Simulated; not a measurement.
W$_{3}$Si: single-point calculation

System: W$_{3}$Si (4 atoms in the cell).
Method: DFT PBE, scalar-relativistic, plane waves, PAW, no spin polarisation.

The structure was built on a prototype by a generator; it need not be a known phase. It belongs to a series of runs on one base structure; here: TiAl3 (D0_22) type (I4/mmm, No. 139). Figures and captions count atoms from 1; the log counts them from 0 in places.

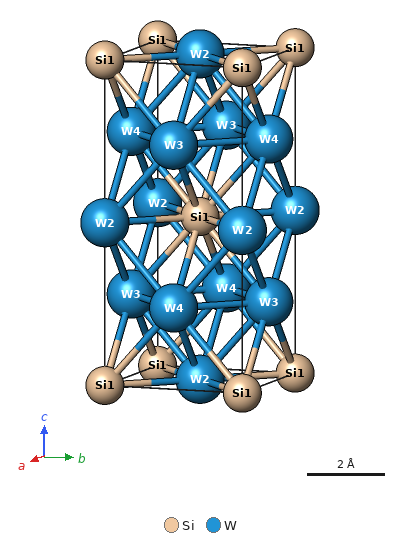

Fig. 1: The structure (ball-and-stick view of the cell 2 times as large as that of the calculation, set on its symmetry axes, seen at an oblique angle; atoms are numbered from 1 in the order of the input). Near neighbours in the crystal (not all of them lie inside the picture): Si has 12 W at 2.71 to 2.88 Å; W has 4 Si at 2.71 to 2.88 Å and 8 W at 2.71 to 2.88 Å.

**Input file**
```yaml
crystal:
  lattice:
    - [-1.9195738389, 1.9195738389, 4.2878792247]
    - [1.9195738389, -1.9195738389, 4.2878792247]
    - [1.9195738389, 1.9195738389, -4.2878792247]
  atoms:
    - { symbol: Si, position: [0.0, 0.0, 0.0] }
    - { symbol: W, position: [0.5, 0.5, 0.0] }
    - { symbol: W, position: [0.25, 0.75, 0.5] }
    - { symbol: W, position: [0.75, 0.25, 0.5] }
basis:
  ecutwfc: 420
kpoints:
  mp_grid: { grid: [6, 6, 6] }
hamiltonian:
  xc: pbe
scf:
  occupations: { method: gaussian, width: 0.1 }
  lower_state_search: "off"
output:
  forces: true
  stress: true
  eigenvalues: true
```

Hardware: 1 thread of Intel Xeon @ 2.50GHz (Skylake/Cascade Lake), 192 GiB of memory available, shared host.

Command:
```bash
dft run input.yaml --threads 1 --pin off --max-ram 2560MiB --backend cpu --events-out ev --progress --plain --runs-dir out
```

**Log**
```
Engine: dft, x86_64-unknown-linux-gnu
Pseudopotentials: kind: paw
Pseudopotential: Si, paw, valence charge 4, recommended cutoff 420 eV (normal), Si.paw
Pseudopotential: W, paw, valence charge 14, recommended cutoff 420 eV (normal), W.paw
Functional definition: PBE
  parameter kappa = 0.804
  parameter beta = 0.06672455060314922
  exchange = pbe_x(kappa = kappa, mu = beta*pi^2/3)
  correlation = pbe_c(beta = beta)
Crystal: 4 atoms, lattice volume = 63.199 Å³
Basis set: ecut = 420 eV, 1219 PW (Γ), exchange–correlation on 72×72×72 points (8 copies of the dense FFT grid, shifted against one another)
Bands: 28, of which v1, the nominal top of the filled ones, is band 23 counted from 1 (22 counted from 0)
Symmetry: 16 space group operations
Space group: I4/mmm (ITA 139), of the structure as read, at distance tolerance 4.0e-5 Å
k-points: 30 of 216
Non-local potential: Si, projectors of the file, l = 0: 2, l = 1: 2, l = 2: 2
Non-local potential: W, projectors of the file, l = 0: 3, l = 1: 2, l = 2: 2, l = 3: 1
PAW form: soft (Blöchl's): semilocal exchange-correlation on the pseudo side does not see the compensation charge
PAW one-centre angular grid: Si, 110 points (default); XC on 64 Gauss nodes
PAW one-centre angular grid: W, 590 points (default); XC on 64 Gauss nodes
Initial density: superposition of atomic densities (neutral atoms: chi_scale 0, normalization atom), corrected by the library's trained network
Initial wavefunctions: pseudopotential atomic-orbital guess
Functional: x = pbe(κ = 0.804, μ = 0.2195149727645171), c = pbe(β = 0.06672455060314922)
SCF iter   1: F=—  HF=-31789.355472 eV  |F-HF|=—  |Δ(HF+E_count)|=         —  Δρ=5.02e-3  dr2=1.06e-2  ethr=1.77e-3  ⟨swp⟩=5.0  Hψ=3576  notcnv=0
preconditioner: auto → Kerker (q_TF=auto, 2.588 Å⁻¹)  [metal: Δε(μ)=0.009 eV  Ē_g=5.282 eV  σ=0.100 eV  W_gap=0.05  n_scr=14 (ndim 8)  ℏωp=21.9 eV  f_vac=0.000  D(μ)=3.82/eV (n_scr^D=36)]
SCF iter   2: F=—  HF=-31789.354005 eV  |F-HF|=—  |Δ(HF+E_count)|=   1.47e-3  Δρ=2.77e-3  dr2=3.09e-3  ethr=2.30e-5  ⟨swp⟩=1.0  Hψ=1080  notcnv=0
SCF iter   3: F=—  HF=-31789.353632 eV  |F-HF|=—  |Δ(HF+E_count)|=   3.73e-4  Δρ=3.08e-4  dr2=3.52e-5  ethr=6.73e-6  ⟨swp⟩=2.0  Hψ=1143  notcnv=0
SCF iter   4: F=—  HF=-31789.353634 eV  |F-HF|=—  |Δ(HF+E_count)|=   2.55e-6  Δρ=5.71e-5  dr2=1.54e-6  ethr=7.65e-8  ⟨swp⟩=2.4  Hψ=1272  notcnv=0
iter 5 did not close the SCF: its close was put off for the readings that it lacked (scf_convergence_deferred on its scf_iter line)
SCF iter   5: F=-31789.353634 eV  HF=-31789.353634 eV  |F-HF|=1.08e-8  |Δ(HF+E_count)|=   1.52e-7  Δρ=9.88e-6  dr2=5.06e-8  ethr=3.34e-9  ⟨swp⟩=2.0  Hψ=1108  notcnv=0
SCF iter   6: F=-31789.353634 eV  HF=-31789.353634 eV  |F-HF|=6.48e-10  |Δ(HF+E_count)|=   3.97e-9  Δρ=1.99e-6  dr2=2.12e-9  ethr=1.10e-10  ⟨swp⟩=3.6  Hψ=2944  notcnv=0
SCF 1 converged in 6 iterations: F = -31789.353634 eV  dr2 = 2.12e-9
  greatest PAW one-centre occupation: 1.000 electrons in one spin orbital (limit 2), on the W atom at site 3 (counted from 0), in its partial waves of l = 0
```

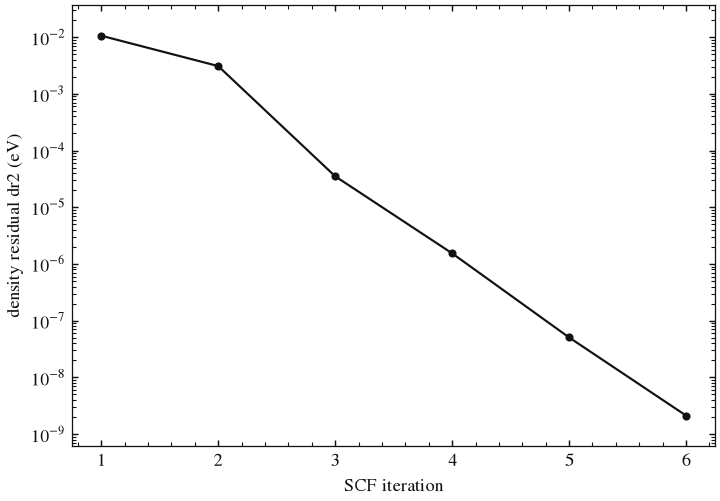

Fig. 2: Convergence of the self-consistent field: density residual dr2 against the SCF iteration. The residual falls at every step.

```
SCF converged after 6 iterations
Free energy (F): -31789.353634 eV
Harris-Foulkes:  -31789.353634 eV  (|F-HF|=6.48e-10)
Internal energy: -31789.334799 eV  (E = F + TS)
E sigma→0 (E₀):  -31789.344217 eV
Entropy (-TS):   -0.018835 eV (-4.709 meV/atom)
Fermi energy:    19.442728 eV
--- Per-component energies (eV) ---
  E_band       = -320.265491
  E_kinetic    = 1390.744218
  E_local      = -2327.503669  (includes V_loc(G=0)·N_el)
  E_nonlocal   = 27.240964
  E_hartree    = 864.862375
  E_xc         = -855.371996
  E_vxc        = -762.495238  (∫ρ·V_xc dr)
  E_paw        = -26200.525855  (= ΣΔE_a)
  E_vpaw       = -377.976999  (= ΣTr[D̂ρ^β])
  E_aug_tail   = -0.000174  (compensation charges beyond the density's cutoff)
  E_ewald      = -4688.780661
  E_smearing   = -0.018835  (= −TS)
  E_closure    = 0.000000  (closes the sum)
  Σ components = -31789.353634   (vs F -31789.353634, Δ=0.00e0)
--- Forces (eV/Å), atoms counted from 1 ---
  atom   1  Si    -0.00000000     0.00000000    -0.00000000
  atom   2  W      0.00000000     0.00000000    -0.00000000
  atom   3  W      0.00000000     0.00000000     0.00000000
  atom   4  W      0.00000000     0.00000000     0.00000000
  max |Σ_I F_I| component: 1.28e-29 eV/Å
--- Stress (GPa, compression-positive) ---
       -7.058151       0.000000      -0.000000
        0.000000      -7.058151       0.000000
        0.000000      -0.000000      -8.119250
  P = ⅓ Tr σ = -7.4119 GPa (-74.119 kbar)
--- Band table (eV; the first three rows and the last of 30) ---
  k-point 0: bands = ["-54.6130", "-54.4661", "-54.4567", "-19.2373", "-19.2129", "-19.2129", "-18.7808", "-18.7808", "-18.7282", "-18.4017", "-18.3372", "-18.3372", "8.0425", "13.4092", "13.9528", "15.2545", "15.6866", "15.6866", "16.7327", "18.0169", "18.0169", "18.1086", "19.2998", "19.4699", "20.1910", "21.5085", "21.5085", "22.8796"]
  k-point 1: bands = ["-54.5944", "-54.4826", "-54.4584", "-19.3154", "-19.1174", "-18.9896", "-18.9188", "-18.8064", "-18.6159", "-18.5743", "-18.4243", "-18.3210", "8.7211", "13.7728", "14.4589", "14.5140", "15.7416", "15.9398", "16.9877", "17.2459", "17.3860", "17.9894", "19.3487", "20.2338", "20.4025", "21.0967", "21.7263", "22.2168"]
  k-point 2: bands = ["-54.5546", "-54.5154", "-54.4643", "-19.4133", "-19.1175", "-19.0567", "-18.9514", "-18.7634", "-18.5242", "-18.5236", "-18.5014", "-18.2927", "10.1213", "12.7476", "15.1287", "15.1726", "15.6298", "16.0035", "16.1871", "17.2344", "17.6811", "18.4831", "18.8190", "19.6639", "20.7418", "20.7911", "21.4302", "21.9963"]
  k-point 29: bands = ["-54.5988", "-54.4711", "-54.4662", "-19.2811", "-19.2811", "-18.9538", "-18.7210", "-18.7107", "-18.6779", "-18.6779", "-18.3678", "-18.3678", "9.5200", "11.6466", "13.6806", "15.0076", "15.3379", "15.3379", "15.6570", "17.3514", "18.4621", "18.4621", "18.6264", "20.0224", "21.4398", "21.4398", "22.8671", "22.8671"]
```

**Results in brief**

- outcome: converged
- space group (tolerance 0.01 Å): I4/mmm (139)
- electrons treated: 46
- free energy: −31789.3536 eV
- Fermi energy: 19.443 eV
- gap on the k-point mesh: none (metallic)
- pressure: −7.41 GPa
- largest force (length of the vector): under 0.001 eV/Å
- wall time: 6.5 s
- peak memory: 0.42 GiB

**Remarks**

Spin–orbit coupling is left out, which matters for W. The cell is under a tension of 7.4 GPa at this level, so it is not at its equilibrium volume.
